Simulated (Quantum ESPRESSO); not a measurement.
# AlGa3Sb4 (ordered alloy, x = 0.75, cubic ordering, run in its primitive cell, cell built by hand): band edges, effective masses and transport

How do electrons and holes move in AlGa3Sb4 (ordered alloy, x = 0.75, cubic ordering, run in its primitive cell, cell built by hand)? Find the band edges, their curvature and the transport coefficients against doping.

Program: Quantum ESPRESSO 7.5. Level of theory: DFT PBEsol, scalar-relativistic, plane waves, GBRV ultrasoft pseudopotentials. Results are calculated unless marked as measured.

The structure was built from a prototype and need not be the compound's stable phase.

## (1) Set-up

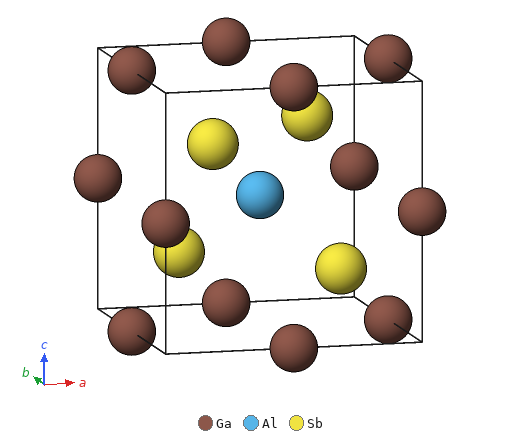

Start, viewed slightly off an axis; gallium brown, aluminium blue, antimony yellow. Some periodic images of atoms are drawn too.

## (2) A first look on a coarse mesh

A cheap first run: it tells metal from semiconductor and sets the mesh and the occupations of what follows.

probe.in reads:

```
 &control
    calculation='scf',
    prefix='x',
    outdir='./tmp',
    pseudo_dir='./pseudo',
    tprnfor=.true.,
    tstress=.true.,
    verbosity='high',
 /
 &system
    ibrav=0,
    nat=8,
    ntyp=3,
    ecutwfc=45.0,
    ecutrho=270.0,
    occupations='smearing',
    smearing='gaussian',
    degauss=0.01,
 /
 &electrons
    conv_thr=1.0d-07,
    mixing_beta=0.7,
    electron_maxstep=100,
 /
ATOMIC_SPECIES
 Ga     69.7230  Ga.upf
 Al     26.9815  Al.upf
 Sb    121.7600  Sb.upf
CELL_PARAMETERS angstrom
     6.106000000    0.000000000    0.000000000
     0.000000000    6.106000000    0.000000000
     0.000000000    0.000000000    6.106000000
ATOMIC_POSITIONS crystal
 Ga     0.000000000   0.000000000   0.500000000
 Ga     0.000000000   0.500000000   0.000000000
 Ga     0.500000000   0.000000000   0.000000000
 Al     0.500000000   0.500000000   0.500000000
 Sb     0.250000000   0.250000000   0.750000000
 Sb     0.250000000   0.750000000   0.250000000
 Sb     0.750000000   0.250000000   0.250000000
 Sb     0.750000000   0.750000000   0.750000000
K_POINTS automatic
 4 4 4 0 0 0
```

Started as:

```console
> OMP_NUM_THREADS=1 mpirun -n 4 pw.x -nk 4 -in probe.in > probe.out
```

The program printed:

```text
Program PWSCF v.7.5

     This program is part of the open-source Quantum ESPRESSO suite
     for quantum simulation of materials; please cite
         "P. Giannozzi et al., J. Phys.:Condens. Matter 21 395502 (2009);
         "P. Giannozzi et al., J. Phys.:Condens. Matter 29 465901 (2017);
         "P. Giannozzi et al., J. Chem. Phys. 152 154105 (2020);
     in publications or presentations arising from this work. More details at

     Message from routine setup:
     using ibrav=0 with symmetry is DISCOURAGED, use correct ibrav instead

     G-vector sticks info
     --------------------
     sticks:   dense  smooth     PW     G-vecs:    dense   smooth      PW
     Sum        2869    1901    553               115313    62669    9627

     Using Slab Decomposition

     bravais-lattice index     =            0
     lattice parameter (alat)  =      11.5387  a.u.
     unit-cell volume          =    1536.2681 (a.u.)^3
     number of atoms/cell      =            8
     number of atomic types    =            3
     number of electrons       =       120.00
     number of Kohn-Sham states=           72
     kinetic-energy cutoff     =      45.0000  Ry
     charge density cutoff     =     270.0000  Ry
     scf convergence threshold =      1.0E-07
     mixing beta               =       0.7000
     number of iterations used =            8  plain     mixing
     Exchange-correlation= SLA  PW   PSX  PSC
                           (   1   4  10   8   0   0   0)

     celldm(1)=  11.538668  celldm(2)=   0.000000  celldm(3)=   0.000000
     celldm(4)=   0.000000  celldm(5)=   0.000000  celldm(6)=   0.000000

     crystal axes: (cart. coord. in units of alat)
               a(1) = (   1.000000   0.000000   0.000000 )
               a(2) = (   0.000000   1.000000   0.000000 )
               a(3) = (   0.000000   0.000000   1.000000 )

     reciprocal axes: (cart. coord. in units 2 pi/alat)
               b(1) = (  1.000000  0.000000  0.000000 )
               b(2) = (  0.000000  1.000000  0.000000 )
               b(3) = (  0.000000  0.000000  1.000000 )

     PseudoPot. # 1 for Ga read from file:
     ./pseudo/Ga.upf
     Pseudo is Ultrasoft + core correction, Zval = 19.0
     Using radial grid of  871 points,  6 beta functions with:
                l(1) =   0
                l(2) =   0
                l(3) =   1
                l(4) =   1
                l(5) =   2
                l(6) =   2
     Q(r) pseudized with  8 coefficients,  rinner =    1.250   1.250   1.250
                                                       1.250   1.250

     PseudoPot. # 2 for Al read from file:
     ./pseudo/Al.upf
     Pseudo is Ultrasoft + core correction, Zval =  3.0
     Using radial grid of  893 points,  3 beta functions with:
                l(1) =   0
                l(2) =   1
                l(3) =   2
     Q(r) pseudized with  8 coefficients,  rinner =    0.900   0.900   0.900
                                                       0.900   0.900

     PseudoPot. # 3 for Sb read from file:
     ./pseudo/Sb.upf
     Pseudo is Ultrasoft + core correction, Zval = 15.0
     Using radial grid of  891 points,  6 beta functions with:
                l(1) =   0
                l(2) =   0
                l(3) =   1
                l(4) =   1
                l(5) =   2
                l(6) =   2
     Q(r) pseudized with  8 coefficients,  rinner =    1.350   1.350   1.350
                                                       1.350   1.350

     atomic species   valence    mass     pseudopotential
     Ga               19.00    69.72300     Ga( 1.00)
     Al                3.00    26.98150     Al( 1.00)
     Sb               15.00   121.76000     Sb( 1.00)

     24 Sym. Ops. (no inversion) found

                                    s                        frac. trans.

      isym =  1     identity

 cryst.   s( 1) = (     1          0          0      )
                  (     0          1          0      )
                  (     0          0          1      )

 cart.    s( 1) = (  1.0000000  0.0000000  0.0000000 )
                  (  0.0000000  1.0000000  0.0000000 )
                  (  0.0000000  0.0000000  1.0000000 )

      isym =  2     180 deg rotation - cart. axis [0,0,1]

 cryst.   s( 2) = (    -1          0          0      )
                  (     0         -1          0      )
                  (     0          0          1      )

 cart.    s( 2) = ( -1.0000000  0.0000000  0.0000000 )
                  (  0.0000000 -1.0000000  0.0000000 )
                  (  0.0000000  0.0000000  1.0000000 )

      isym =  3     180 deg rotation - cart. axis [0,1,0]

 cryst.   s( 3) = (    -1          0          0      )
                  (     0          1          0      )
                  (     0          0         -1      )

 cart.    s( 3) = ( -1.0000000  0.0000000  0.0000000 )
                  (  0.0000000  1.0000000  0.0000000 )
                  (  0.0000000  0.0000000 -1.0000000 )

      isym =  4     180 deg rotation - cart. axis [1,0,0]

 cryst.   s( 4) = (     1          0          0      )
                  (     0         -1          0      )
                  (     0          0         -1      )

 cart.    s( 4) = (  1.0000000  0.0000000  0.0000000 )
                  (  0.0000000 -1.0000000  0.0000000 )
                  (  0.0000000  0.0000000 -1.0000000 )

      isym =  5     120 deg rotation - cart. axis [-1,-1,-1]

 cryst.   s( 5) = (     0          0          1      )
[...]
cart.    s( 5) = (  0.0000000  1.0000000  0.0000000 )
[...]
isym =  6     120 deg rotation - cart. axis [-1,1,1]

 cryst.   s( 6) = (     0          0         -1      )
[...]
cart.    s( 6) = (  0.0000000 -1.0000000  0.0000000 )
[...]
isym =  7     120 deg rotation - cart. axis [1,1,-1]

 cryst.   s( 7) = (     0          0         -1      )
[...]
cart.    s( 7) = (  0.0000000  1.0000000  0.0000000 )
[...]
isym =  8     120 deg rotation - cart. axis [1,-1,1]

 cryst.   s( 8) = (     0          0          1      )
[...]
cart.    s( 8) = (  0.0000000 -1.0000000  0.0000000 )
[...]
isym =  9     120 deg rotation - cart. axis [1,1,1]

 cryst.   s( 9) = (     0          1          0      )
[...]
cart.    s( 9) = (  0.0000000  0.0000000  1.0000000 )
[...]
isym = 10     120 deg rotation - cart. axis [-1,1,-1]

 cryst.   s(10) = (     0         -1          0      )
[...]
occupation numbers
     1.0000   1.0000   1.0000   1.0000   1.0000   1.0000   1.0000   1.0000
     1.0000   1.0000   1.0000   1.0000   1.0000   1.0000   1.0000   1.0000
     1.0000   1.0000   1.0000   1.0000   1.0000   1.0000   1.0000   1.0000
     1.0000   1.0000   1.0000   1.0000   1.0000   1.0000   1.0000   1.0000
     1.0000   1.0000   1.0000   1.0000   1.0000   1.0000   1.0000   1.0000
     1.0000   1.0000   1.0000   1.0000   1.0000   1.0000   1.0000   1.0000
     1.0000   1.0000   1.0000   1.0000   1.0000   1.0000   1.0000   1.0000
[...]
k = 0.0000 0.0000 0.2500 (  7849 PWs)   bands (ev):

[...]
occupation numbers
[...]
k = 0.0000 0.0000-0.5000 (  7856 PWs)   bands (ev):

[...]
occupation numbers
[...]
k = 0.0000 0.2500 0.2500 (  7835 PWs)   bands (ev):

[...]
occupation numbers
[...]
k = 0.0000 0.2500-0.5000 (  7814 PWs)   bands (ev):

[...]
occupation numbers
[...]
k = 0.0000-0.5000-0.5000 (  7836 PWs)   bands (ev):

[...]
occupation numbers
[...]
k = 0.2500 0.2500 0.2500 (  7838 PWs)   bands (ev):

[...]
occupation numbers
[...]
k = 0.2500 0.2500-0.5000 (  7832 PWs)   bands (ev):

[...]
occupation numbers
[...]
k = 0.2500-0.5000-0.5000 (  7824 PWs)   bands (ev):

[...]
occupation numbers
[...]
k =-0.5000-0.5000-0.5000 (  7784 PWs)   bands (ev):

[...]
occupation numbers
[...]
1.0000   1.0000   1.0000   1.0000   1.0000   1.0000   1.0000   1.0000
     1.0000   1.0000   1.0000   1.0000   1.0000   1.0000   1.0000   1.0000
     1.0000   1.0000   1.0000   1.0000   1.0000   1.0000   1.0000   1.0000
     1.0000   1.0000   1.0000   1.0000   1.0000   1.0000   1.0000   1.0000
     1.0000   1.0000   1.0000   1.0000   1.0000   1.0000   1.0000   1.0000
     1.0000   1.0000   1.0000   1.0000   1.0000   1.0000   1.0000   1.0000
     1.0000   1.0000   1.0000   1.0000   0.0107   0.0107   0.0107   0.0000
     0.0000   0.0000   0.0000   0.0000   0.0000   0.0000   0.0000   0.0000

     the Fermi energy is     7.9137 ev

!    total energy              =   -1990.11524433 Ry
     estimated scf accuracy    <          3.1E-09 Ry
     smearing contrib. (-TS)   =      -0.00008189 Ry
     internal energy E=F+TS    =   -1990.11516244 Ry

     The total energy is F=E-TS. E is the sum of the following terms:
     one-electron contribution =   -1672.60686026 Ry
     hartree contribution      =     882.87123818 Ry
     xc contribution           =    -322.53525972 Ry
     ewald contribution        =    -877.84428064 Ry

     convergence has been achieved in  14 iterations

     Forces acting on atoms (cartesian axes, Ry/au):

     atom    1 type  1   force =     0.00000000    0.00000000    0.00000000
     atom    2 type  1   force =     0.00000000    0.00000000    0.00000000
     atom    3 type  1   force =     0.00000000    0.00000000    0.00000000
     atom    4 type  2   force =     0.00000000    0.00000000    0.00000000
     atom    5 type  3   force =    -0.00179304   -0.00179304    0.00179304
     atom    6 type  3   force =    -0.00179304    0.00179304   -0.00179304
     atom    7 type  3   force =     0.00179304   -0.00179304   -0.00179304
     atom    8 type  3   force =     0.00179304    0.00179304    0.00179304
     The non-local contrib.  to forces
     atom    1 type  1   force =     0.00000000    0.00000000    0.00000000
     atom    2 type  1   force =     0.00000000    0.00000000    0.00000000
     atom    3 type  1   force =     0.00000000    0.00000000    0.00000000
     atom    4 type  2   force =     0.00000000    0.00000000    0.00000000
     atom    5 type  3   force =    -0.02138546   -0.02138546    0.02138546
     atom    6 type  3   force =    -0.02138546    0.02138546   -0.02138546
     atom    7 type  3   force =     0.02138546   -0.02138546   -0.02138546
     atom    8 type  3   force =     0.02138546    0.02138546    0.02138546
     The ionic contribution  to forces
[...]
The local contribution  to forces
[...]
The core correction contribution to forces
[...]
The Hubbard contrib.    to forces
[...]
The SCF correction term to forces
     atom    1 type  1   force =     0.00000000   -0.00000000   -0.00000000
     atom    2 type  1   force =    -0.00000000   -0.00000000   -0.00000000
     atom    3 type  1   force =    -0.00000000    0.00000000   -0.00000000
     atom    4 type  2   force =     0.00000000   -0.00000000    0.00000000
     atom    5 type  3   force =    -0.00002938   -0.00002938    0.00002938
     atom    6 type  3   force =    -0.00002938    0.00002938   -0.00002938
     atom    7 type  3   force =     0.00002938   -0.00002938   -0.00002938
     atom    8 type  3   force =     0.00002938    0.00002938    0.00002938

     Total force =     0.006211     Total SCF correction =     0.000102

     Computing stress (Cartesian axis) and pressure

          total   stress  (Ry/bohr**3)                   (kbar)     P=        0.39
   0.00000266   0.00000000   0.00000000            0.39        0.00        0.00
   0.00000000   0.00000266   0.00000000            0.00        0.39        0.00
   0.00000000   0.00000000   0.00000266            0.00        0.00        0.39

     kinetic stress (kbar)  13590.91      0.00      0.00
                                0.00  13590.91      0.00
                                0.00      0.00  13590.91

     local   stress (kbar)  -9396.75     -0.00     -0.00
                               -0.00  -9396.75     -0.00
                               -0.00     -0.00  -9396.75

     nonloc. stress (kbar)   2749.06      0.00      0.00
                                0.00   2749.06      0.00
                                0.00      0.00   2749.06

     hartree stress (kbar)  28179.73     -0.00      0.00
                               -0.00  28179.73      0.00
                                0.00      0.00  28179.73

     exc-cor stress (kbar)   4115.82     -0.00      0.00
                               -0.00   4115.82     -0.00
                                0.00     -0.00   4115.82

     corecor stress (kbar) -11219.10     -0.00      0.00
                               -0.00 -11219.10     -0.00
                                0.00     -0.00 -11219.10

     ewald   stress (kbar) -28019.28     -0.00     -0.00
                               -0.00 -28019.28     -0.00
                               -0.00     -0.00 -28019.28

     hubbard stress (kbar)      0.00      0.00      0.00
                                0.00      0.00      0.00
                                0.00      0.00      0.00

     DFT-D   stress (kbar)      0.00      0.00      0.00
[...]
XDM     stress (kbar)      0.00      0.00      0.00
[...]
dft-nl  stress (kbar)      0.00      0.00      0.00
                                0.00      0.00      0.00
                                0.00      0.00      0.00

     TS-vdW  stress (kbar)      0.00      0.00      0.00
                                0.00      0.00      0.00
                                0.00      0.00      0.00

     MDB     stress (kbar)      0.00      0.00      0.00
                                0.00      0.00      0.00
                                0.00      0.00      0.00

     3D-RISM stress (kbar)      0.00      0.00      0.00
                                0.00      0.00      0.00
                                0.00      0.00      0.00

     Writing all to output data dir ./tmp/x.save/ :
     XML data file, charge density, pseudopotentials, collected wavefunctions

   JOB DONE.
```

It took 53 s on 4 MPI ranks of Intel Xeon Platinum 8488C (Sapphire Rapids), shared host; peak memory 0.26 GiB.

Numbers from this step:

* free energy: -27076.8973 eV
* energy per atom: -3384.6121 eV
* volume per atom: 28.46 Å³
* pressure: 0.039 GPa
* gap on the ground-state mesh: 0.3455 eV

The cell starts near rest (0.0 GPa), and the mesh shows a gap of 0.35 eV.

[end of part 1 of 7]

[Launcher and loader lines and one remark on files are left out of these logs.]

[Logs are printed without paths, hosts, clocks, repeated set-up lines and the standing remarks that a program may print on its own settings, such as how far it seeks lower states.]

[Hosts, paths, dates, database ids (printed as entryN), source tags and the programs' standing remarks are cut or masked in the printed files.]
